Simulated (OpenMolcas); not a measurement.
# A workflow on BBrF2 (SMILES FB(F)Br)

Wanted: a series of 8 runs (UHF/aug-cc-pVDZ, CASSCF(2,2)/aug-cc-pVDZ, CASPT2(2,2)/aug-cc-pVDZ, CASPT2[IPEA 0](2,2)/aug-cc-pVDZ, SC-NEVPT2(2,2)/aug-cc-pVDZ, PC-NEVPT2(2,2)/aug-cc-pVDZ, MC-PDFT[tPBE](2,2)/aug-cc-pVDZ, MC-PDFT[ftPBE](2,2)/aug-cc-pVDZ) of BBrF2. 

The results are computed with OpenMolcas 26.06.

## (1) The structure to begin with

The species is BBrF2 (4 atoms), meant as a singlet with charge 0. As SMILES, `FB(F)Br`. The B2–Br4 distance was set to 3.425 Å, away from the relaxed value. At this shape a bond of the SMILES string is far longer than usual.

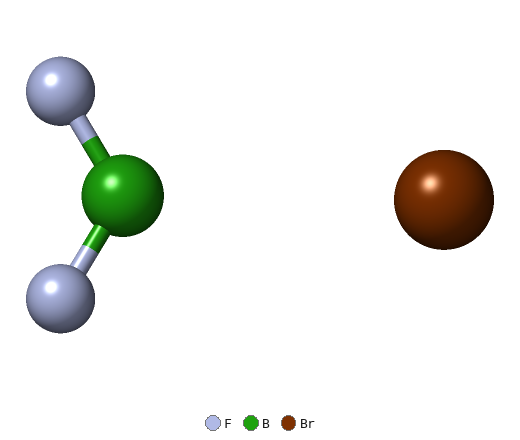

Viewed from a chosen angle; fluorine light blue, boron green, bromine brown.

## (2) A single-point energy at UHF/aug-cc-pVDZ (run 1)

step1.inp

```
* BBrF2 Hartree-Fock
>>> EXPORT MOLCAS_PRINT=2

&gateway
  baslib=$CurrDir
  basisset
  F.aug-cc-pVDZ....
  F1 -1.562769 -2.033286 -0.349591 angstrom
  F3 -2.559539 -0.007166 -0.383971 angstrom
  End of Basis
  basisset
  B.aug-cc-pVDZ....
  B2 -1.475059 -0.730126 -0.262491 angstrom
  End of Basis
  basisset
  Br.aug-cc-pVDZ....
  Br4 1.556010 0.770190 0.276890 angstrom
  End of Basis

&seward

&scf
  uhf
  scramble=0.25
  prorbitals=1 1
```

The basis set aug-cc-pVDZ is read from a file made from the Basis Set Exchange's data (not shown).

Started as:

```bash
export MOLCAS_MEM=1860
pymolcas step1.inp > step1.log
```

Log:

```text
--- Start Module: gateway ---
[...]
--- Stop Module: gateway /rc=_RC_ALL_IS_WELL_ ---
--- Start Module: seward ---
[...]
      Basis functions          105
--- Stop Module: seward /rc=_RC_ALL_IS_WELL_ ---
[...]
--- Start Module: scf ---
[...]
       Convergence after  29 Iterations
[...]
::    Total SCF energy                              -2796.0104124680
[...]
      Total spin, S                                     0.5835123518
[...]
      Total electronic charge=   58.000000
      Total            charge=   -0.000000
[...]
      Dipole Moment (debye):
      Origin of the operator (angstrom)=    0.2208    0.1093    0.0393
                   X=  1.5267E-01               Y=  7.5519E-02               Z=  2.7049E-02           Total=  1.7246E-01
      Quadrupole Moment (debye*angstrom):
[...]
--- Stop Module: scf /rc=_RC_ALL_IS_WELL_ ---
[...]
```

It took 20 s on 1 thread of Arm Neoverse V1, shared host; peak memory 0.6 GiB.

## (3) The energy at CASSCF(2,2)/aug-cc-pVDZ (run 2)

step2.input

```
&GATEWAY
BasLib=$CurrDir
BasisSet
F.aug-cc-pVDZ....
F1 -1.562769 -2.033286 -0.349591 angstrom
F3 -2.559539 -0.007166 -0.383971 angstrom
End of Basis
BasisSet
B.aug-cc-pVDZ....
B2 -1.475059 -0.730126 -0.262491 angstrom
End of Basis
BasisSet
Br.aug-cc-pVDZ....
Br4 1.556010 0.770190 0.276890 angstrom
End of Basis
&SEWARD
&RASSCF
FileOrb=$CurrDir/step1.UnaOrb
Spin=1
Nactel=2 0 0
Inactive=28
Ras2=2
OrbListing=Nothing
```

The basis set aug-cc-pVDZ is read from a file made from the Basis Set Exchange's data (not shown).

Started as:

```bash
export MOLCAS_MEM=1860
pymolcas step2.input > step2.log
```

Log:

```text
--- Start Module: gateway ---
[...]
--- Stop Module: gateway /rc=_RC_ALL_IS_WELL_ ---
--- Start Module: seward ---
[...]
      Basis functions          105
--- Stop Module: seward /rc=_RC_ALL_IS_WELL_ ---
[...]
--- Start Module: rasscf ---
[...]
      Number of active orbitals                  2
[...]
      Spin quantum number                      0.0
[...]
      Active orbitals                            2
[...]
      Number of CSFs                             3
[...]
      Number of root(s) required                 1
[...]
      Convergence after 10 iterations
[...]
      printout of CI-coefficients larger than  0.05 for root  1
      energy=   -2796.016097
      conf/sym  11     Coeff  Weight
             1  20  -0.87846 0.77170
             3  02   0.47781 0.22830
      Natural orbitals and occupation numbers for root  1
      sym 1:   1.543392   0.456608
      ************************************************************************************************************************
      *                                                    Final results                                                     *
[...]
::    RASSCF root number  1 Total energy:  -2796.01609659
[...]
      Total electronic charge=   58.000000
      Total            charge=   -0.000000
[...]
      Dipole Moment (debye):
      Origin of the operator (angstrom)=    0.2208    0.1093    0.0393
                   X= -3.0628E-01               Y= -1.5170E-01               Z= -5.4622E-02           Total=  3.4613E-01
      Quadrupole Moment (debye*angstrom):
[...]
--- Stop Module: rasscf /rc=_RC_ALL_IS_WELL_ ---
[...]
```

Wall time 13 s (1 thread of Arm Neoverse V1, shared host); peak memory 0.6 GiB.

Runs 3 to 7 aren't shown in full; the table further down has their settings and results.

## (4) The energy at MC-PDFT[ftPBE](2,2)/aug-cc-pVDZ (run 8)

step8.inp

```
&GATEWAY
BASLIB=$CurrDir
BASISSET
F.aug-cc-pVDZ....
F1 -1.562769 -2.033286 -0.349591 angstrom
F3 -2.559539 -0.007166 -0.383971 angstrom
End of Basis
BASISSET
B.aug-cc-pVDZ....
B2 -1.475059 -0.730126 -0.262491 angstrom
End of Basis
BASISSET
Br.aug-cc-pVDZ....
Br4 1.556010 0.770190 0.276890 angstrom
End of Basis
&SEWARD
&RASSCF
FILEORB=$CurrDir/step2.RasOrb
SPIN=1
NACTEL=2 0 0
INACTIVE=28
RAS2=2
ORBLISTING=Nothing
&MCPDFT
KSDFT=FT:PBE
```

The basis set aug-cc-pVDZ is read from a file made from the Basis Set Exchange's data (not shown).

Started as:

```bash
export MOLCAS_MEM=1860
pymolcas step8.inp > step8.log
```

Log:

```text
--- Start Module: gateway ---
[...]
--- Stop Module: gateway /rc=_RC_ALL_IS_WELL_ ---
[...]
      Basis functions          105
[...]
--- Start Module: rasscf ---
[...]
      Number of active orbitals                  2
[...]
      Spin quantum number                      0.0
[...]
      Active orbitals                            2
[...]
      Number of CSFs                             3
[...]
      Number of root(s) required                 1
[...]
      Convergence after  4 iterations
[...]
      printout of CI-coefficients larger than  0.05 for root  1
      energy=   -2796.016097
      conf/sym  11     Coeff  Weight
             1  20  -0.87846 0.77170
             3  02   0.47781 0.22830
      Natural orbitals and occupation numbers for root  1
      sym 1:   1.543395   0.456605
      ************************************************************************************************************************
      *                                                    Final results                                                     *
[...]
::    RASSCF root number  1 Total energy:  -2796.01609659
[...]
      Total electronic charge=   58.000000
      Total            charge=   -0.000000
[...]
      Dipole Moment (debye):
      Origin of the operator (angstrom)=    0.2208    0.1093    0.0393
                   X= -3.0631E-01               Y= -1.5171E-01               Z= -5.4609E-02           Total=  3.4615E-01
      Quadrupole Moment (debye*angstrom):
[...]
--- Stop Module: rasscf /rc=_RC_ALL_IS_WELL_ ---
[...]
--- Start Module: mcpdft ---
[...]
 ###    WARNING: Deprecation warning: KSDF should be replaced                ###
 ###    with FUNC keyword                                                    ###
 ###############################################################################
[...]
::    MCPDFT root number  1 Total energy:  -2798.42708694
--- Stop Module: mcpdft /rc=_RC_ALL_IS_WELL_ ---
[...]
```

It took 11 s on 1 thread of Arm Neoverse V1, shared host; peak memory 0.6 GiB.

## (5) The series

| run | level | scramble | active rule | energy (Eh) | dipole moment (D) of the reference | wall time |
| --- | --- | --- | --- | --- | --- | --- |
| 1 | UHF/aug-cc-pVDZ | 0.25 | – | -2796.010412 | 0.17 | 20 s |
| 2 | CASSCF(2,2)/aug-cc-pVDZ | – | uhf natural orbitals | -2796.016097 | 0.35 | 13 s |
| 3 | CASPT2(2,2)/aug-cc-pVDZ | – | uhf natural orbitals | -2796.608055 | 0.35 | 12 s |
| 4 | CASPT2[IPEA 0](2,2)/aug-cc-pVDZ | – | uhf natural orbitals | -2796.611825 | 0.35 | 12 s |
| 5 | SC-NEVPT2(2,2)/aug-cc-pVDZ | – | uhf natural orbitals | -2796.604931 | 0.35 | 11 s |
| 6 | PC-NEVPT2(2,2)/aug-cc-pVDZ | – | uhf natural orbitals | -2796.605019 | 0.35 | 11 s |
| 7 | MC-PDFT[tPBE](2,2)/aug-cc-pVDZ | – | uhf natural orbitals | -2798.041727 | 0.35 | 11 s |
| 8 | MC-PDFT[ftPBE](2,2)/aug-cc-pVDZ | – | uhf natural orbitals | -2798.427087 | 0.35 | 11 s |

## (6) Summary of results

| quantity | value |
| --- | --- |
| run 8, MC-PDFT[ftPBE](2,2)/aug-cc-pVDZ: total energy | -2798.42709 Eh |
| run 8, MC-PDFT[ftPBE](2,2)/aug-cc-pVDZ: dipole moment (CASSCF density) | 0.35 D |

**Reading.** Below the UHF energy at the same shape and in the same basis (aug-cc-pVDZ): CASSCF(2,2) -5.7 mEh; CASPT2(2,2) -597.6 mEh; CASPT2[IPEA 0](2,2) -601.4 mEh; SC-NEVPT2(2,2) -594.5 mEh; PC-NEVPT2(2,2) -594.6 mEh. Active-space methods hold only the correlation inside their space unless a perturbation or CI step follows. Spin contamination of the reference: run 1 ⟨S²⟩ = 0.92. Where it is this large, the reference is a mixture of spin states, and values that rest on it are in doubt. All runs together took 1.7 min, the longest 20 s.
